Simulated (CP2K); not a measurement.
# CH6AlOSi (SMILES [CH3][Al][O][SiH3]): UBLYP-D3(BJ)/DZVP-MOLOPT-SR-GTH (core potential)

What is the vertical ionisation energy of CH6AlOSi at UBLYP-D3(BJ)/DZVP-MOLOPT-SR-GTH (core potential)? 

Program for the calculation: CP2K 2026.2.

2 further runs of the same task are left out: 2 that didn't finish. Runs told in other sessions of the task aren't counted.

### Step 1. Starting point

CH6AlOSi has 10 atoms, charge 0, and is taken as a doublet. SMILES: `[CH3][Al][O][SiH3]`. Geometry: relaxed at PBE0-D4/def2-TZVP. This is one conformer, not always the lowest.

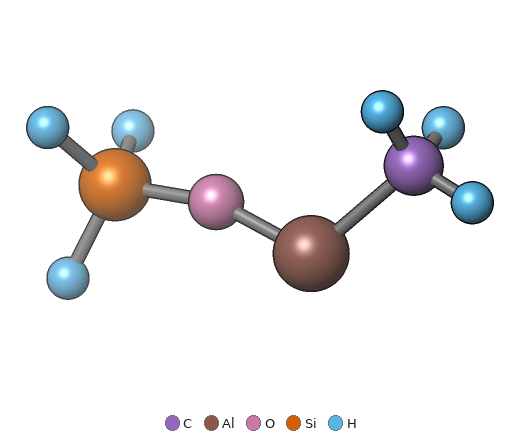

The structure, seen from a chosen angle (carbon purple, aluminium brown, oxygen pink, silicon orange, hydrogen blue).

### Step 2. The energy at UBLYP-D3(BJ)/DZVP-MOLOPT-SR-GTH (core potential)

Input file gas.inp:

```
&GLOBAL
  PROJECT gas
  RUN_TYPE ENERGY
  PRINT_LEVEL MEDIUM
&END GLOBAL
&FORCE_EVAL
  METHOD QS
  &DFT
    BASIS_SET_FILE_NAME BASIS_MOLOPT
    POTENTIAL_FILE_NAME GTH_POTENTIALS
    CHARGE 0
    MULTIPLICITY 2
    UKS T
    ! Quickstep
    &QS
      METHOD GPW
      EPS_DEFAULT 1.0E-10
    &END QS
    &MGRID
      CUTOFF 400
      REL_CUTOFF 50
      NGRIDS 4
    &END MGRID
    ! isolated system
    &POISSON
      PERIODIC NONE
      POISSON_SOLVER MULTIPOLE
    &END POISSON
    &SCF
      SCF_GUESS ATOMIC
      EPS_SCF 1.0E-05
      MAX_SCF 40
      &OT ON
        MINIMIZER DIIS
        PRECONDITIONER FULL_ALL
      &END OT
      &OUTER_SCF
        EPS_SCF 1.0E-05
        MAX_SCF 2
      &END OUTER_SCF
    &END SCF
    &XC
      &XC_FUNCTIONAL BLYP
      &END XC_FUNCTIONAL
      &VDW_POTENTIAL
        POTENTIAL_TYPE PAIR_POTENTIAL
        &PAIR_POTENTIAL
          TYPE DFTD3(BJ)
          PARAMETER_FILE_NAME dftd3.dat
          REFERENCE_FUNCTIONAL BLYP
          R_CUTOFF 15
        &END PAIR_POTENTIAL
      &END VDW_POTENTIAL
    &END XC
    ! extra output
    &PRINT
      &MOMENTS
        PERIODIC F
        REFERENCE COM
        MAX_MOMENT 1
      &END MOMENTS
      &MO_CUBES
        NLUMO 2
        NHOMO -1
        WRITE_CUBE F
      &END MO_CUBES
      &HIRSHFELD OFF
      &END HIRSHFELD
    &END PRINT
  &END DFT
  ! structure
  &SUBSYS
    &CELL
      ABC [angstrom] 9.7 12.6 11.7
      PERIODIC NONE
    &END CELL
    &COORD
      C      0.243800     1.981800    -1.341400
      Al     1.086500     0.300600    -0.766100
      O      0.194200    -0.660700     0.309100
      Si    -0.287900    -1.859400     1.294000
      H     -0.701000     1.751800    -1.844500
      H      0.014800     2.586100    -0.457700
      H      0.869800     2.566000    -2.016900
      H      0.686800    -2.984600     1.283800
      H     -1.611000    -2.377800     0.854700
      H     -0.413000    -1.355000     2.687900
    &END COORD
    &TOPOLOGY
      &CENTER_COORDINATES
      &END CENTER_COORDINATES
    &END TOPOLOGY
    &KIND C
      BASIS_SET DZVP-MOLOPT-SR-GTH-q4
      POTENTIAL GTH-BLYP-q4
    &END KIND
    &KIND Al
      BASIS_SET DZVP-MOLOPT-SR-GTH-q3
      POTENTIAL GTH-BLYP-q3
    &END KIND
    &KIND O
      BASIS_SET DZVP-MOLOPT-SR-GTH-q6
      POTENTIAL GTH-BLYP-q6
    &END KIND
    &KIND Si
      BASIS_SET DZVP-MOLOPT-SR-GTH-q4
      POTENTIAL GTH-BLYP-q4
    &END KIND
    &KIND H
      BASIS_SET DZVP-MOLOPT-SR-GTH-q1
      POTENTIAL GTH-BLYP-q1
    &END KIND
  &END SUBSYS
&END FORCE_EVAL
```

Run with:

```
OMP_NUM_THREADS=1 cp2k.psmp -i gas.inp > gas.out 2>&1
```

The log of the run:

```text
CP2K| version string:                                       CP2K version 2026.2
[...]
 GLOBAL| Method name                                                        CP2K
[...]
 GLOBAL| Run type                                                         ENERGY
[...]
 DFT| Spin unrestricted (spin-polarized) Kohn-Sham calculation               UKS
 DFT| Multiplicity                                                             2
[...]
 DFT| Charge                                                                   0
[...]
 FUNCTIONAL| BECKE88:
 FUNCTIONAL| LYP:
[...]
 QS| Method:                                                                 GPW
[...]
 QS| Density cutoff [a.u.]:                                                200.0
[...]
 QS| Relative density cutoff [a.u.]:                                        25.0
[...]
                             - Atoms:                                         10
[...]
                             - Spherical basis functions:                     82
[...]
 Number of electrons:                                                         12
[...]
     1 OT DIIS     0.15E+00    3.1     0.13685985       -27.2535121415 -2.73E+01
[...]
    33 OT DIIS     0.15E+00    3.6     0.00000993       -31.2132109057 -1.49E-07
  *** SCF run converged in    33 steps ***
[...]
  Overlap energy of the core charge distribution:               0.00000087186332
  Self energy of the core charge distribution:                -79.43338937112087
  Core Hamiltonian energy:                                     22.71576888796448
  Hartree energy:                                              34.87350883753226
  Exchange-correlation energy:                                 -9.35408249952220
  Dispersion energy:                                           -0.01501763244590
  Total energy:                                               -31.21321090572891
[...]
                     Mulliken Population Analysis
 #  Atom  Element  Kind  Atomic population (alpha,beta) Net charge  Spin moment
       1     C        1         2.272913     2.100048    -0.372962     0.172865
       2     Al       2         1.636094     0.840135     0.523772     0.795959
       3     O        3         3.266546     3.242738    -0.509284     0.023808
       4     Si       4         1.956333     1.948120     0.095547     0.008213
       5     H        5         0.471979     0.470501     0.057520     0.001478
       6     H        5         0.472323     0.470608     0.057069     0.001715
       7     H        5         0.469683     0.475915     0.054402    -0.006232
       8     H        5         0.485535     0.484957     0.029508     0.000579
       9     H        5         0.484228     0.483272     0.032499     0.000956
      10     H        5         0.484365     0.483706     0.031929     0.000659
 # Total charge and spin       12.000000    11.000000     0.000000     1.000000
[...]
  Dipole moment [Debye]
    X=  0.4607237E+00 Y=  0.7333254E+00 Z= -0.7259992E+00  Total=      1.1300917
[...]
 HOMO - LUMO gap [eV] :    4.468968
 ENERGY| Total FORCE_EVAL ( QS ) energy [hartree]            -31.213210905728907
[...]
```

Run time: 2 min. Hardware: 1 thread of Arm Neoverse V1, shared host; peak memory 1.4 GiB.

### Step 3. The singlet cation at the same level

Input file molecule.xyz:

```xyz
10

C      0.243800     1.981800    -1.341400
Al     1.086500     0.300600    -0.766100
O      0.194200    -0.660700     0.309100
Si    -0.287900    -1.859400     1.294000
H     -0.701000     1.751800    -1.844500
H      0.014800     2.586100    -0.457700
H      0.869800     2.566000    -2.016900
H      0.686800    -2.984600     1.283800
H     -1.611000    -2.377800     0.854700
H     -0.413000    -1.355000     2.687900
```

Input file molecule.inp:

```
&GLOBAL
  PROJECT molecule
  RUN_TYPE ENERGY
  PRINT_LEVEL MEDIUM
&END GLOBAL
&FORCE_EVAL
  METHOD Quickstep
  &DFT
    BASIS_SET_FILE_NAME BASIS_MOLOPT
    POTENTIAL_FILE_NAME GTH_POTENTIALS
    CHARGE 1
    MULTIPLICITY 1
    &QS
      METHOD GPW
      EPS_DEFAULT 1.0E-10
    &END QS
    &MGRID
      CUTOFF 400
      REL_CUTOFF 50
      NGRIDS 4
    &END MGRID
    &POISSON
      PERIODIC NONE
      POISSON_SOLVER MULTIPOLE
    &END POISSON
    &SCF
      SCF_GUESS ATOMIC
      EPS_SCF 1.0E-06
      MAX_SCF 50
      &OT ON
        MINIMIZER DIIS
        PRECONDITIONER FULL_SINGLE_INVERSE
      &END OT
      &OUTER_SCF
        EPS_SCF 1.0E-06
        MAX_SCF 10
      &END OUTER_SCF
    &END SCF
    &XC
      &XC_FUNCTIONAL BLYP
      &END XC_FUNCTIONAL
      &VDW_POTENTIAL
        POTENTIAL_TYPE PAIR_POTENTIAL
        &PAIR_POTENTIAL
          TYPE DFTD3(BJ)
          PARAMETER_FILE_NAME dftd3.dat
          REFERENCE_FUNCTIONAL BLYP
          R_CUTOFF 15
        &END PAIR_POTENTIAL
      &END VDW_POTENTIAL
    &END XC
    &PRINT
      &MOMENTS
        PERIODIC F
        REFERENCE COM
        MAX_MOMENT 1
      &END MOMENTS
      &MO_CUBES
        NLUMO 3
        NHOMO -1
        WRITE_CUBE F
      &END MO_CUBES
      &HIRSHFELD OFF
      &END HIRSHFELD
    &END PRINT
  &END DFT
  &SUBSYS
    &CELL
      ABC [angstrom] 9.7 12.6 11.7
      PERIODIC NONE
    &END CELL
    &TOPOLOGY
      COORD_FILE_NAME molecule.xyz
      COORD_FILE_FORMAT XYZ
      &CENTER_COORDINATES
      &END CENTER_COORDINATES
    &END TOPOLOGY
    &KIND C
      BASIS_SET DZVP-MOLOPT-SR-GTH-q4
      POTENTIAL GTH-BLYP-q4
    &END KIND
    &KIND Al
      BASIS_SET DZVP-MOLOPT-SR-GTH-q3
      POTENTIAL GTH-BLYP-q3
    &END KIND
    &KIND O
      BASIS_SET DZVP-MOLOPT-SR-GTH-q6
      POTENTIAL GTH-BLYP-q6
    &END KIND
    &KIND Si
      BASIS_SET DZVP-MOLOPT-SR-GTH-q4
      POTENTIAL GTH-BLYP-q4
    &END KIND
    &KIND H
      BASIS_SET DZVP-MOLOPT-SR-GTH-q1
      POTENTIAL GTH-BLYP-q1
    &END KIND
  &END SUBSYS
&END FORCE_EVAL
```

Run with:

```
OMP_NUM_THREADS=1 cp2k.psmp -i molecule.inp > molecule.out 2>&1
```

The log of the run:

```text
CP2K| version string:                                       CP2K version 2026.2
[...]
 GLOBAL| Method name                                                        CP2K
[...]
 GLOBAL| Run type                                                         ENERGY
[...]
 DFT| Spin restricted Kohn-Sham (RKS) calculation                            RKS
 DFT| Multiplicity                                                             1
[...]
 DFT| Charge                                                                   1
[...]
 FUNCTIONAL| BECKE88:
 FUNCTIONAL| LYP:
[...]
 QS| Method:                                                                 GPW
[...]
 QS| Density cutoff [a.u.]:                                                200.0
[...]
 QS| Relative density cutoff [a.u.]:                                        25.0
[...]
                             - Atoms:                                         10
[...]
                             - Spherical basis functions:                     82
[...]
 Number of electrons:                                                         22
[...]
     1 OT DIIS     0.80E-01    1.7     0.22615087       -26.6465639206 -2.66E+01
[...]
    49 OT DIIS     0.80E-01    1.8     0.00000088       -30.9477627694 -1.84E-10
  *** SCF run converged in    49 steps ***
[...]
  Overlap energy of the core charge distribution:               0.00000087186332
  Self energy of the core charge distribution:                -79.43338937112087
  Core Hamiltonian energy:                                     22.32699887428976
  Hartree energy:                                              35.23432805830836
  Exchange-correlation energy:                                 -9.06068357027791
  Dispersion energy:                                           -0.01501763244590
  Total energy:                                               -30.94776276938324
[...]
                     Mulliken Population Analysis
 #  Atom  Element  Kind  Atomic population                           Net charge
       1     C        1          4.254187                             -0.254187
       2     Al       2          1.908753                              1.091247
       3     O        3          6.484539                             -0.484539
       4     Si       4          3.787633                              0.212367
       5     H        5          0.900540                              0.099460
       6     H        5          0.900160                              0.099840
       7     H        5          0.909632                              0.090368
       8     H        5          0.953901                              0.046099
       9     H        5          0.949986                              0.050014
      10     H        5          0.950669                              0.049331
 # Total charge                             22.000000                  1.000000
[...]
  Dipole moment [Debye]
    X=  0.3635631E+01 Y=  0.3348267E+01 Z= -0.4064609E+01  Total=      6.3991992
[...]
 HOMO - LUMO gap [eV] :    1.547043
 ENERGY| Total FORCE_EVAL ( QS ) energy [hartree]            -30.947762769383242
[...]
```

It took 91 s on 1 thread of Arm Neoverse V1, shared host; peak memory 1.1 GiB.

### Step 4. Results

At UBLYP-D3(BJ)/DZVP-MOLOPT-SR-GTH (core potential):

| quantity | value |
| --- | --- |
| doublet CH6AlOSi: total energy | -31.21321 Eh |
| doublet CH6AlOSi: dipole moment | 1.13 D |
| doublet CH6AlOSi: HOMO energy (highest over α and β) | -4.18 eV |
| doublet CH6AlOSi: LUMO energy (lowest over α and β) | -2.52 eV |
| doublet CH6AlOSi: dispersion energy | -39.43 kJ/mol |
| doublet CH6AlOSi: ⟨S²⟩ | 0.753 |
| singlet cation: total energy | -30.94776 Eh |
| singlet cation: HOMO energy | -11.50 eV |
| singlet cation: LUMO energy | -9.96 eV |
| singlet cation: HOMO–LUMO gap | 1.55 eV |
| singlet cation: dispersion energy | -39.43 kJ/mol |
| vertical ionisation energy (to the singlet cation) | 7.223 eV |

In words: The vertical ionisation energy comes to 7.22 eV (697 kJ/mol). Only the singlet of the ionised species was computed; a triplet could lie lower.
